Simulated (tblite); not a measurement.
# Geometry relaxation of CH5GaO2

System: CH5GaO2, SMILES [CH3][Ga]([OH])[OH].
Method: GFN2-xTB geometry optimisation, gas phase (tblite 0.8.0).

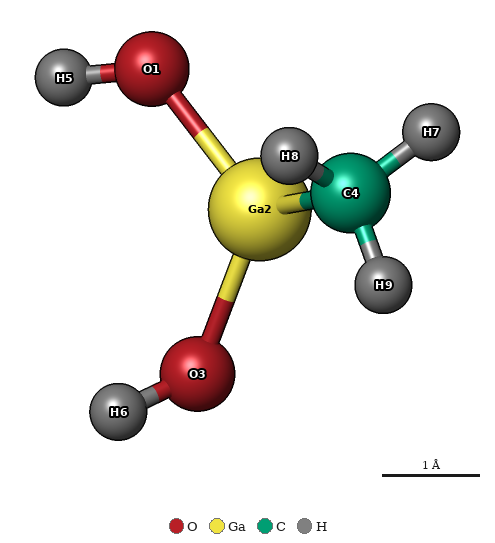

Fig. 1: The structure as given in the input (ball-and-stick view, seen at a tilt; atoms are numbered from 1 in the order of the input). Sticks mark near contacts. Bond lengths as drawn: C–Ga 1.94 Å, C–H 1.03 to 1.05 Å, Ga–O 1.87 to 1.89 Å and H–O 0.96 to 0.98 Å.

### Input file
```
{"job": {"kind": "relax", "xc": "GFN2-xTB", "basis": "xTB"}, "charge": 0, "multiplicity": 1}
O     -1.756039     1.933358     0.814699
Ga    -0.504941     0.897538    -0.142370
O      0.516818    -0.292978     0.868004
C      0.406129     1.810564    -1.588944
H     -1.826940     1.957323     1.788035
H      1.112561    -0.052078     1.586623
H     -0.222848     1.861374    -2.427415
H      0.671399     2.754596    -1.290504
H      1.256162     1.253975    -1.844930
```

The first line tells a small driver script what to run in tblite; the rest is the geometry in Å.

Hardware: 1 CPU thread, shared host.

Launch command:
```bash
OMP_NUM_THREADS=1 python <driver script> task.json out
```

### The program's output
```
step      E/eV     max force
  0    -382.41501    2.825
  1    -382.65370    2.033
  2    -382.80314    0.850
  3    -382.82672    0.706
  4    -382.84755    0.744
  5    -382.86931    0.692
  6    -382.88853    0.435
  7    -382.89980    0.412
  8    -382.90699    0.293
  9    -382.91815    0.473
 10    -382.93354    0.531
 11    -382.95073    0.562
 12    -382.96816    0.470
 13    -382.98423    0.405
 14    -382.99584    0.534
 15    -383.00729    0.419
 16    -383.01482    0.215
 17    -383.01831    0.197
 18    -383.02260    0.298
 19    -383.02764    0.416
 20    -383.03236    0.311
 21    -383.03645    0.158
 22    -383.03918    0.130
 23    -383.04043    0.159
 24    -383.04276    0.146
 25    -383.04400    0.075
 26    -383.04456    0.074
 27    -383.04496    0.108
 28    -383.04556    0.089
 29    -383.04642    0.096
 30    -383.04783    0.161
 31    -383.04965    0.234
 32    -383.05311    0.608
 33    -383.05813    0.460
 34    -383.06836    1.017
 35    -383.08654    0.334
 36    -383.09166    0.973
 37    -383.10635    0.180
 38    -383.11291    0.173
 39    -383.11738    0.286
 40    -383.11954    0.170
 41    -383.12102    0.105
 42    -383.12243    0.118
 43    -383.12386    0.127
 44    -383.12582    0.145
 45    -383.12796    0.146
 46    -383.12953    0.105
 47    -383.13026    0.140
 48    -383.13074    0.082
 49    -383.13134    0.078
 50    -383.13214    0.067
 51    -383.13259    0.061
 52    -383.13290    0.057
 53    -383.13319    0.048
 54    -383.13357    0.054
 55    -383.13388    0.035
 56    -383.13406    0.055
 57    -383.13415    0.021
 58    -383.13420    0.024
 59    -383.13430    0.037
 60    -383.13449    0.057
 61    -383.13480    0.070
 62    -383.13513    0.054
 63    -383.13530    0.045
 64    -383.13540    0.044
 65    -383.13552    0.035
 66    -383.13565    0.032
 67    -383.13574    0.016
 68    -383.13576    0.011
 69    -383.13577    0.011
 70    -383.13577    0.010
 71    -383.13579    0.010
 72    -383.13581    0.013
 73    -383.13584    0.013
 74    -383.13586    0.008
```

### Trajectory as extended XYZ (Å, eV, eV/Å), 26 frames, from step=0 to step=74
```
9
Properties=species:S:1:pos:R:3:forces:R:3 step=0 energy=-382.41501
O    -1.7560    1.9334    0.8147    0.7030  -0.6830   0.1290
Ga   -0.5049    0.8975   -0.1424   -0.2710  -0.0160   2.8120
O     0.5168   -0.2930    0.8680   -0.4170   0.5790  -0.3380
C     0.4061    1.8106   -1.5889   -0.5660  -1.1940  -0.5800
H    -1.8269    1.9573    1.7880    0.0320  -0.2020  -0.9410
H     1.1126   -0.0521    1.5866   -0.3950  -0.0830  -0.3270
H    -0.2228    1.8614   -2.4274   -0.8760   0.2250  -1.2170
H     0.6714    2.7546   -1.2905    0.5220   2.1910   0.7830
H     1.2562    1.2540   -1.8449    1.2680  -0.8170  -0.3220
9
Properties=species:S:1:pos:R:3:forces:R:3 step=3 energy=-382.82672
O    -1.7176    1.8948    0.8079    0.1070  -0.1800   0.0030
Ga   -0.5050    0.9113   -0.0095    0.5070   0.4820   0.0950
O     0.4938   -0.2639    0.8541   -0.1510   0.0350   0.0420
C     0.3983    1.7943   -1.6099    0.0450   0.1000  -0.0750
H    -1.8296    1.9464    1.7553   -0.1510  -0.0700  -0.0160
H     1.0911   -0.0588    1.5704   -0.0820  -0.1170   0.0050
H    -0.2577    1.8717   -2.4771    0.0990   0.0230   0.1020
H     0.6796    2.8038   -1.2712   -0.1420  -0.3810  -0.1740
H     1.2994    1.2242   -1.8566   -0.2300   0.1070   0.0180
9
Properties=species:S:1:pos:R:3:forces:R:3 step=6 energy=-382.88853
O    -1.6966    1.8625    0.8095   -0.1350   0.1230   0.0930
Ga   -0.4263    0.9872    0.0309    0.2270   0.1550  -0.2700
O     0.4669   -0.2550    0.8596    0.0080  -0.1330   0.1250
C     0.3945    1.7927   -1.6228   -0.1490  -0.1790   0.1000
H    -1.8558    1.9324    1.7463   -0.1720  -0.0640   0.0890
H     1.0753   -0.0804    1.5699    0.0730  -0.1510   0.1440
H    -0.2575    1.8772   -2.4801   -0.1430  -0.0460  -0.0950
H     0.6672    2.7799   -1.2890    0.1540   0.4030  -0.0510
H     1.2845    1.2272   -1.8610    0.1380  -0.1080  -0.1350
9
Properties=species:S:1:pos:R:3:forces:R:3 step=9 energy=-382.91815
O    -1.6953    1.8571    0.8187    0.0450   0.0830   0.0100
Ga   -0.3630    1.0445    0.0408   -0.2100  -0.1460   0.2730
O     0.4520   -0.2613    0.8785    0.0280   0.0520   0.0820
C     0.3904    1.7916   -1.6300    0.2710   0.3300  -0.2050
H    -1.8929    1.9140    1.7507   -0.1080  -0.0980  -0.0060
H     1.0736   -0.1145    1.5864    0.0240  -0.1630   0.0740
H    -0.2733    1.8725   -2.4875   -0.0360  -0.0870   0.1180
H     0.6757    2.7996   -1.3149    0.0690  -0.0370  -0.2610
H     1.2852    1.2202   -1.8796   -0.0830   0.0660  -0.0850
9
Properties=species:S:1:pos:R:3:forces:R:3 step=12 energy=-382.96816
O    -1.6943    1.8776    0.8437    0.1930   0.0020  -0.0180
Ga   -0.3028    1.1040    0.0858   -0.1600  -0.0800   0.1220
O     0.4385   -0.2669    0.9309   -0.0040   0.2660  -0.0100
C     0.4197    1.8330   -1.6667    0.0110   0.0600   0.1330
H    -1.9784    1.8627    1.7582    0.0130  -0.1050  -0.1580
H     1.0815   -0.2072    1.6352   -0.0570  -0.1080  -0.0460
H    -0.3138    1.8458   -2.4813    0.1760   0.0160   0.3230
H     0.7172    2.8594   -1.4078    0.0020  -0.3200  -0.3440
H     1.2848    1.2154   -1.9349   -0.1750   0.2690  -0.0020
9
Properties=species:S:1:pos:R:3:forces:R:3 step=15 energy=-383.00729
O    -1.6696    1.8943    0.8610    0.0160   0.0740   0.0040
Ga   -0.2733    1.1409    0.1276    0.1050   0.0610  -0.1950
O     0.4279   -0.2352    0.9680    0.0260   0.1390   0.0140
C     0.4330    1.8554   -1.6671   -0.1690  -0.2360   0.3020
H    -2.0385    1.8102    1.7403    0.0570  -0.0820  -0.1370
H     1.0791   -0.2896    1.6637   -0.0530  -0.0460  -0.0770
H    -0.3282    1.8292   -2.4388   -0.1760   0.0090   0.0470
H     0.7518    2.8775   -1.5155    0.0480   0.1660   0.0140
H     1.2701    1.2409   -1.9760    0.1470  -0.0850   0.0280
9
Properties=species:S:1:pos:R:3:forces:R:3 step=18 energy=-383.02260
O    -1.6519    1.9055    0.8608    0.0270   0.1070  -0.1270
Ga   -0.2486    1.1664    0.1313   -0.0230   0.0310   0.0480
O     0.4228   -0.2024    0.9794   -0.0150   0.0500  -0.0390
C     0.4280    1.8487   -1.6455    0.1330   0.1260  -0.2350
H    -2.0534    1.7795    1.7175    0.0280  -0.0850  -0.0190
H     1.0712   -0.3255    1.6639    0.0460  -0.0460   0.0110
H    -0.3488    1.8239   -2.4088   -0.0850  -0.0630   0.1330
H     0.7617    2.8826   -1.5536   -0.0640  -0.0470   0.1290
H     1.2712    1.2450   -1.9819   -0.0470  -0.0740   0.1000
9
Properties=species:S:1:pos:R:3:forces:R:3 step=21 energy=-383.03645
O    -1.6370    1.9364    0.8464   -0.0610   0.0570   0.0080
Ga   -0.2274    1.1946    0.1312   -0.0600   0.0540   0.1360
O     0.4220   -0.1634    0.9880    0.0670  -0.0550   0.0810
C     0.4361    1.8523   -1.6487    0.0270   0.0910  -0.0890
H    -2.0556    1.7377    1.6840    0.0690  -0.0280  -0.1080
H     1.0669   -0.3639    1.6587   -0.0020  -0.0250  -0.0530
H    -0.3881    1.8097   -2.3628    0.1380  -0.0390   0.0330
H     0.7623    2.8893   -1.5628   -0.0420  -0.0890   0.0270
H     1.2732    1.2310   -1.9708   -0.1350   0.0340  -0.0350
9
Properties=species:S:1:pos:R:3:forces:R:3 step=24 energy=-383.04276
O    -1.6314    1.9618    0.8437   -0.0580   0.0480  -0.0100
Ga   -0.2040    1.2309    0.1579    0.0480  -0.0160  -0.0020
O     0.4220   -0.1421    1.0114   -0.0060   0.0110   0.0460
C     0.4415    1.8629   -1.6502   -0.0490  -0.0690   0.1190
H    -2.0682    1.6989    1.6523    0.0260  -0.0060  -0.0250
H     1.0651   -0.4097    1.6587    0.0260  -0.0090  -0.0490
H    -0.4000    1.7949   -2.3342    0.0040   0.0120  -0.0680
H     0.7682    2.8957   -1.5923   -0.0010   0.0600   0.0240
H     1.2591    1.2303   -1.9841    0.0120  -0.0310  -0.0360
9
Properties=species:S:1:pos:R:3:forces:R:3 step=27 energy=-383.04496
O    -1.6342    1.9792    0.8342    0.0290   0.0110  -0.0570
Ga   -0.1950    1.2427    0.1682   -0.0250  -0.0080  -0.0040
O     0.4211   -0.1299    1.0214   -0.0830   0.0320   0.0150
C     0.4389    1.8598   -1.6403    0.0120   0.0000  -0.0370
H    -2.0620    1.6834    1.6344   -0.0370  -0.0050   0.0570
H     1.0692   -0.4241    1.6486    0.0990  -0.0400   0.0140
H    -0.4020    1.7909   -2.3272   -0.0030   0.0200  -0.0100
H     0.7642    2.8963   -1.5896   -0.0040  -0.0240   0.0120
H     1.2521    1.2255   -1.9864    0.0110   0.0130   0.0110
9
Properties=species:S:1:pos:R:3:forces:R:3 step=30 energy=-383.04783
O    -1.6477    1.9826    0.8228    0.0080  -0.0900   0.0940
Ga   -0.2129    1.2237    0.1619   -0.0480   0.0240  -0.0380
O     0.4088   -0.1367    1.0343    0.0260  -0.0110   0.1590
C     0.4348    1.8520   -1.6401    0.0060   0.0410  -0.0500
H    -2.0500    1.6998    1.6452    0.0160   0.0490  -0.0900
H     1.0974   -0.4126    1.6324   -0.0370   0.0150  -0.1250
H    -0.3878    1.8017   -2.3514   -0.0150  -0.0040   0.0460
H     0.7552    2.8893   -1.5591    0.0230  -0.0580  -0.0150
H     1.2545    1.2239   -1.9828    0.0220   0.0350   0.0180
9
Properties=species:S:1:pos:R:3:forces:R:3 step=33 energy=-383.05813
O    -1.6568    1.9866    0.8100   -0.1110  -0.0970   0.1920
Ga   -0.2415    1.2073    0.1537    0.1950  -0.1460  -0.0270
O     0.3771   -0.1263    1.1029    0.1550   0.0550   0.2360
C     0.4318    1.8456   -1.6472   -0.0380  -0.0700   0.1460
H    -2.0469    1.7139    1.6437    0.0410   0.0710  -0.1550
H     1.1525   -0.4245    1.5840   -0.2920   0.1300  -0.3300
H    -0.3783    1.8164   -2.3683   -0.0690  -0.0460  -0.0230
H     0.7526    2.8731   -1.5349    0.0690   0.1660  -0.0010
H     1.2619    1.2317   -1.9808    0.0510  -0.0620  -0.0380
9
Properties=species:S:1:pos:R:3:forces:R:3 step=36 energy=-383.09166
O    -1.6298    2.0003    0.7975   -0.0960   0.0410  -0.0890
Ga   -0.2002    1.2342    0.1786    0.1180  -0.1940   0.1310
O     0.3399   -0.0242    1.2836    0.7590  -0.3080   0.1260
C     0.4339    1.8425   -1.6355    0.1300   0.1150  -0.0590
H    -2.0815    1.6646    1.5674   -0.0440   0.0080   0.1270
H     1.1673   -0.5111    1.4485   -0.8020   0.4740  -0.2800
H    -0.4254    1.8038   -2.3097    0.2350  -0.0620   0.0520
H     0.7787    2.8737   -1.5745   -0.1180   0.0300   0.0640
H     1.2693    1.2399   -1.9927   -0.1820  -0.1040  -0.0730
9
Properties=species:S:1:pos:R:3:forces:R:3 step=39 energy=-383.11738
O    -1.6463    1.9955    0.7741   -0.0270  -0.0960   0.0100
Ga   -0.2132    1.1929    0.1791   -0.1110   0.1280  -0.0410
O     0.3383   -0.0151    1.3176    0.2740  -0.0810   0.0170
C     0.4350    1.8351   -1.6261    0.0620   0.0080   0.0210
H    -2.0637    1.6891    1.5785   -0.0170   0.0580   0.0190
H     1.1739   -0.4782    1.3834   -0.2090   0.0600  -0.0570
H    -0.3959    1.8068   -2.3289    0.0350  -0.0330   0.0650
H     0.7629    2.8676   -1.5238   -0.0190  -0.0040   0.0130
H     1.2612    1.2299   -1.9907    0.0130  -0.0400  -0.0470
9
Properties=species:S:1:pos:R:3:forces:R:3 step=42 energy=-383.12243
O    -1.6453    1.9851    0.7724   -0.1070  -0.0030  -0.0130
Ga   -0.2091    1.2037    0.1822   -0.0010   0.0220   0.0360
O     0.3488    0.0083    1.3390   -0.0060   0.0850  -0.0700
C     0.4456    1.8378   -1.6205    0.0080  -0.0500   0.0050
H    -2.0740    1.6867    1.5727   -0.0170   0.0370   0.0480
H     1.1585   -0.4901    1.3545    0.0750  -0.0900  -0.0130
H    -0.3972    1.7951   -2.3061   -0.0100   0.0120   0.0010
H     0.7661    2.8732   -1.5312    0.0150  -0.0200   0.0010
H     1.2591    1.2239   -1.9997    0.0430   0.0060   0.0040
9
Properties=species:S:1:pos:R:3:forces:R:3 step=45 energy=-383.12796
O    -1.6791    1.9694    0.7635   -0.0820   0.0170   0.0090
Ga   -0.2268    1.2129    0.1828    0.0900  -0.1000   0.0570
O     0.3699    0.0273    1.3335    0.0150   0.0490  -0.0560
C     0.4552    1.8269   -1.6145   -0.0200   0.0490  -0.0310
H    -2.0773    1.7108    1.5933   -0.0110   0.0180   0.0200
H     1.1631   -0.5008    1.3269   -0.0100  -0.0030  -0.0250
H    -0.3856    1.7933   -2.3018   -0.0440  -0.0040  -0.0390
H     0.7639    2.8673   -1.5160    0.0640  -0.0820  -0.0310
H     1.2690    1.2166   -2.0045   -0.0020   0.0550   0.0960
9
Properties=species:S:1:pos:R:3:forces:R:3 step=48 energy=-383.13074
O    -1.6998    1.9545    0.7632    0.0180  -0.0130  -0.0230
Ga   -0.2368    1.2020    0.1801   -0.0340   0.0440  -0.0130
O     0.3774    0.0331    1.3236    0.0650  -0.0430   0.0260
C     0.4540    1.8225   -1.6162   -0.0400   0.0190   0.0130
H    -2.0792    1.7340    1.6129    0.0030  -0.0020  -0.0070
H     1.1693   -0.4975    1.3145   -0.0230   0.0070  -0.0200
H    -0.3811    1.7973   -2.3118    0.0040  -0.0220  -0.0270
H     0.7700    2.8570   -1.5082    0.0420   0.0230  -0.0110
H     1.2785    1.2208   -1.9950   -0.0360  -0.0130   0.0620
9
Properties=species:S:1:pos:R:3:forces:R:3 step=51 energy=-383.13259
O    -1.7093    1.9481    0.7560    0.0010  -0.0100   0.0280
Ga   -0.2382    1.2074    0.1844   -0.0210   0.0200   0.0040
O     0.3913    0.0455    1.3316   -0.0040   0.0040  -0.0070
C     0.4494    1.8260   -1.6116    0.0120  -0.0090   0.0160
H    -2.0814    1.7384    1.6121   -0.0010   0.0040  -0.0240
H     1.1670   -0.5052    1.2904    0.0280  -0.0150  -0.0080
H    -0.3817    1.7894   -2.3117    0.0200   0.0400  -0.0090
H     0.7823    2.8564   -1.5093   -0.0350   0.0200  -0.0290
H     1.2729    1.2177   -1.9786    0.0000  -0.0540   0.0290
9
Properties=species:S:1:pos:R:3:forces:R:3 step=54 energy=-383.13357
O    -1.7208    1.9404    0.7532    0.0020   0.0260   0.0010
Ga   -0.2445    1.2141    0.1876    0.0290  -0.0430  -0.0020
O     0.4026    0.0512    1.3276   -0.0230   0.0180  -0.0160
C     0.4482    1.8248   -1.6073    0.0150   0.0150  -0.0190
H    -2.0828    1.7471    1.6158   -0.0370  -0.0140   0.0360
H     1.1711   -0.5093    1.2757    0.0150   0.0080  -0.0130
H    -0.3753    1.7925   -2.3170    0.0160   0.0140   0.0100
H     0.7829    2.8557   -1.5095   -0.0090  -0.0070  -0.0240
H     1.2709    1.2073   -1.9629   -0.0090  -0.0180   0.0260
9
Properties=species:S:1:pos:R:3:forces:R:3 step=57 energy=-383.13415
O    -1.7208    1.9394    0.7580    0.0090   0.0100   0.0110
Ga   -0.2448    1.2122    0.1871   -0.0100   0.0140  -0.0010
O     0.4044    0.0504    1.3252   -0.0070   0.0010  -0.0120
C     0.4484    1.8275   -1.6081    0.0000  -0.0030   0.0060
H    -2.0893    1.7476    1.6189   -0.0160  -0.0120   0.0060
H     1.1735   -0.5095    1.2739    0.0080   0.0130  -0.0120
H    -0.3725    1.7966   -2.3199    0.0010  -0.0180  -0.0020
H     0.7843    2.8582   -1.5193    0.0160  -0.0050   0.0090
H     1.2690    1.2012   -1.9526   -0.0010   0.0000  -0.0050
9
Properties=species:S:1:pos:R:3:forces:R:3 step=60 energy=-383.13449
O    -1.7170    1.9447    0.7640   -0.0220  -0.0020   0.0530
Ga   -0.2434    1.2173    0.1881   -0.0130   0.0190   0.0110
O     0.4043    0.0512    1.3212   -0.0060  -0.0050  -0.0030
C     0.4491    1.8295   -1.6075   -0.0030  -0.0230   0.0000
H    -2.0971    1.7400    1.6182    0.0150   0.0020  -0.0430
H     1.1734   -0.5088    1.2722    0.0100   0.0110  -0.0140
H    -0.3731    1.7921   -2.3177    0.0020   0.0080  -0.0030
H     0.7896    2.8590   -1.5251    0.0000  -0.0010   0.0050
H     1.2664    1.1986   -1.9502    0.0160  -0.0080  -0.0050
9
Properties=species:S:1:pos:R:3:forces:R:3 step=63 energy=-383.13530
O    -1.7243    1.9504    0.7797   -0.0230   0.0120   0.0070
Ga   -0.2582    1.2241    0.1885    0.0010   0.0000   0.0130
O     0.4057    0.0511    1.3042    0.0280  -0.0320   0.0140
C     0.4492    1.8246   -1.6041    0.0020  -0.0140  -0.0110
H    -2.1118    1.7400    1.6282    0.0110  -0.0090  -0.0070
H     1.1879   -0.4911    1.2463   -0.0310   0.0310  -0.0120
H    -0.3603    1.7892   -2.3288   -0.0050   0.0230   0.0100
H     0.7985    2.8514   -1.5186   -0.0050  -0.0130  -0.0170
H     1.2655    1.1839   -1.9321    0.0210   0.0030   0.0030
9
Properties=species:S:1:pos:R:3:forces:R:3 step=66 energy=-383.13565
O    -1.7291    1.9542    0.7818    0.0100   0.0070  -0.0290
Ga   -0.2627    1.2247    0.1910   -0.0050   0.0070  -0.0020
O     0.4054    0.0514    1.3060    0.0100  -0.0120   0.0040
C     0.4502    1.8201   -1.6028    0.0070   0.0080   0.0070
H    -2.1136    1.7385    1.6294   -0.0070  -0.0140   0.0280
H     1.1913   -0.4827    1.2310   -0.0140   0.0110  -0.0020
H    -0.3571    1.7911   -2.3298   -0.0080  -0.0040   0.0030
H     0.7994    2.8468   -1.5158    0.0080  -0.0090  -0.0100
H     1.2683    1.1796   -1.9278    0.0000   0.0060   0.0020
9
Properties=species:S:1:pos:R:3:forces:R:3 step=69 energy=-383.13577
O    -1.7285    1.9584    0.7844   -0.0040  -0.0040  -0.0010
Ga   -0.2610    1.2305    0.1944    0.0000   0.0020   0.0000
O     0.4063    0.0536    1.3073   -0.0100   0.0030  -0.0010
C     0.4514    1.8203   -1.6014    0.0010   0.0020   0.0000
H    -2.1183    1.7312    1.6274    0.0070  -0.0020   0.0020
H     1.1896   -0.4824    1.2245    0.0040   0.0000   0.0000
H    -0.3587    1.7885   -2.3255    0.0010  -0.0010   0.0020
H     0.8036    2.8462   -1.5219    0.0030   0.0020  -0.0030
H     1.2678    1.1774   -1.9259   -0.0020  -0.0020   0.0000
9
Properties=species:S:1:pos:R:3:forces:R:3 step=72 energy=-383.13581
O    -1.7297    1.9571    0.7851   -0.0110  -0.0010   0.0070
Ga   -0.2612    1.2330    0.1942    0.0040  -0.0040   0.0030
O     0.4044    0.0532    1.3048   -0.0040   0.0000   0.0020
C     0.4521    1.8215   -1.6012   -0.0030  -0.0060  -0.0050
H    -2.1169    1.7293    1.6293    0.0090  -0.0010  -0.0040
H     1.1893   -0.4813    1.2254   -0.0020   0.0040  -0.0010
H    -0.3587    1.7875   -2.3247    0.0020   0.0070   0.0010
H     0.8062    2.8469   -1.5250   -0.0010   0.0050  -0.0020
H     1.2668    1.1763   -1.9247    0.0050  -0.0050   0.0000
9
Properties=species:S:1:pos:R:3:forces:R:3 step=74 energy=-383.13586
O    -1.7332    1.9554    0.7851   -0.0040   0.0000   0.0060
Ga   -0.2630    1.2342    0.1937    0.0010  -0.0030   0.0010
O     0.4004    0.0516    1.3028    0.0040   0.0010   0.0020
C     0.4531    1.8216   -1.6012   -0.0020  -0.0030  -0.0040
H    -2.1126    1.7278    1.6329    0.0030  -0.0020  -0.0030
H     1.1898   -0.4764    1.2242   -0.0060   0.0030   0.0000
H    -0.3575    1.7881   -2.3247    0.0010   0.0050  -0.0020
H     0.8085    2.8467   -1.5264    0.0000   0.0010   0.0010
H     1.2670    1.1745   -1.9234    0.0030  -0.0020  -0.0010
```

### Results in brief

```csv
quantity,value
outcome,converged
total energy,−383.1359 eV
wall time,0.74 s
peak memory,0.17 GiB
```

Hardware used: one thread of Intel Xeon Platinum 8259CL. The machine was shared with other jobs.
